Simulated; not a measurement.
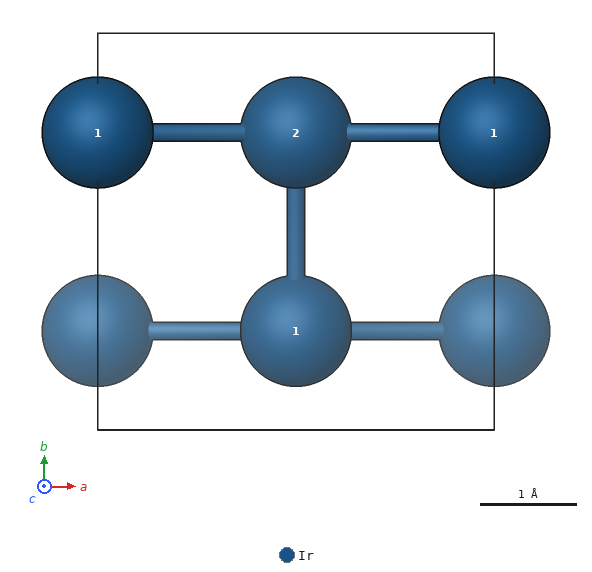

Figure 1. The structure (ball-and-stick view of the cell 2 times as large as that of the calculation, set on its symmetry axes, along the c axis; atoms are numbered from 1 in the order of the input). An atom can appear more than once, as a periodic image.

# Single-point calculation, with input and output: Ir

Ir (I4₁/amd, 2 atoms in the cell), set up with DFT, PBE, all-electron LAPW, scalar-relativistic.

It belongs to a series of runs on one base structure; here: volume scaled by 0.6, LAPW.

The input:
```yaml
crystal:
  lattice:
    - [-2.0687231187, 2.0687231187, 1.1367996471]
    - [2.0687231187, -2.0687231187, 1.1367996471]
    - [2.0687231187, 2.0687231187, -1.1367996471]
  atoms:
    - { symbol: Ir, position: [-0.375, -0.125, -0.25] }
    - { symbol: Ir, position: [0.375, 0.125, 0.25] }
kpoints:
  mp_grid: { grid: [18, 18, 18] }
scf:
  occupations: { method: fermi_dirac, width: 0.05 }
hamiltonian:
  xc: pbe
  pseudopotentials: { kind: all_electron, lapw: { basis_error: 0.001 } }
output:
  forces: true
  stress: true
  eigenvalues: true
  populations: true
```

Hardware: 1 thread of Arm Neoverse V2, 112 GiB of memory available, shared host.

Run as:
```bash
dft run input.yaml --threads 1 --pin off --max-ram 2048MiB --backend cpu --events-out ev --progress --plain --runs-dir out
```

Log:
```
Ir: projections on atomic orbitals take those of the free atom 1s2 2s2 2p6 3s2 3p6 3d10 4s2 4p6 4d10 4f14 5s2 5p6 5d7 6s2, of charge +0.00 (hamiltonian.pseudopotentials.projection_atoms)
LAPW: plane waves up to 11.626 Å⁻¹, error target 1.0e-3 eV per atom; small_component_spin mean_spin; Ir in spheres of 1.073 Å, 49 of its electrons in bands, Dirac shells [] (how accurate: hamiltonian.pseudopotentials.lapw.basis_error, Limitations)
Engine: dft, aarch64-unknown-linux-gnu
Pseudopotentials: kind: all_electron
Pseudopotential: Ir, LAPW, valence charge 49, lapw/all_electron/scalar/gaussian/Ir, Koelling and Harmon's equation, gaussian nucleus
Functional definition: PBE
  parameter kappa = 0.804
  parameter beta = 0.06672455060314922
  exchange = pbe_x(kappa = kappa, mu = beta*pi^2/3)
  correlation = pbe_c(beta = beta)
name one with --spill-dir DIR, on a local disk that has 491.3 MiB free on top of a fifth of its size, which is kept free (a 1 TiB disk: 205.28 GiB free)
with nothing else changed it takes a maximum of at least 2.32 GiB, with nothing to spare, and 2.55 GiB leaves up to a tenth: --max-ram 2.55GiB where that set the maximum, else more of the term that did, and with no share typed, where 2.55 GiB is over 0.88 of the host's memory or its container's limit, a share of 0.88 or more that holds the maximum too (--max-ram-frac F), where one does; The budget is ten elevenths of this run's memory maximum, which was set by `override`, `--max-ram`. Only more of that lifts it, as far as the next of its terms, where there is one: `probe`, the memory found free on the host or within its container's limit (plus what this process already holds); `hard-limit-fraction`, `--max-ram-frac`'s share of the host's memory or its container's limit, at most the whole. Or run on fewer --threads (every phase holds memory for each worker), or reduce the deck (k-points, bands, cutoff, basis.xc_grid; a resume cannot: its deck is fixed); --dry-run prints the memory plan (there is none under scf.eigensolver.kind: dense, nor of a phonons: deck that is refused for the q-mesh of its integrals; under relax.cell it leaves out what runs after the relaxation; the manual's page Python interface lists what else it leaves out, under The engine at run.memory_plan())
```

What the run reported:

```csv
quantity,value
outcome,refused by the program
space group (tolerance 0.01 Å),I4₁/amd (141)
```

The program refused the input: “memory limit exceeded: the `scf loop` phase needs 2.32 GiB against the run's memory maximum of 2.00 GiB; largest carriers: full-potential states 0.82 GiB, full-potential basis 0.65 GiB, wavefunctions 0.40 GiB, unmodelled-tail allowance 0.28 GiB, full-potential band sums 0.11 GiB …”

The run behind this (2 atoms in its input) lasted 0.47 s of wall time on one thread of Arm Neoverse V2. The machine was shared, and the program was a development build.
